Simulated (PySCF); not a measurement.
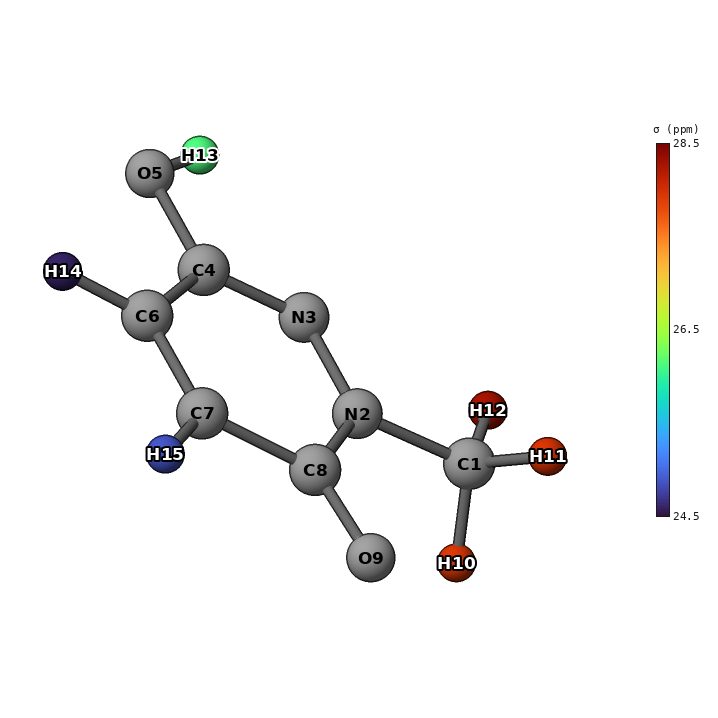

Atoms are coloured by their isotropic NMR shieldings (H only, the others grey). The computed structure is the end point of a PBE0-D3(BJ)/def2-SVP optimisation. No frequency run is at hand to confirm it as a minimum. Method: GIAO WP04/pcSseg-1 NMR shielding, non-relativistic, IEF-PCM chloroform (PySCF 2.14.0).

Give the isotropic NMR shieldings of the H atoms atom by atom.

```
atom  σ (ppm)
 H10    27.92
 H11    27.95
 H12    28.27
 H13    26.14
 H14    24.60
 H15    24.88
```

The WP04/pcSseg-1 NMR shielding run behind this (15 atoms in its input) needed 27 s of wall time on one thread of Arm Neoverse V2, with a peak memory of 1.1 GiB. The host was shared with other jobs.
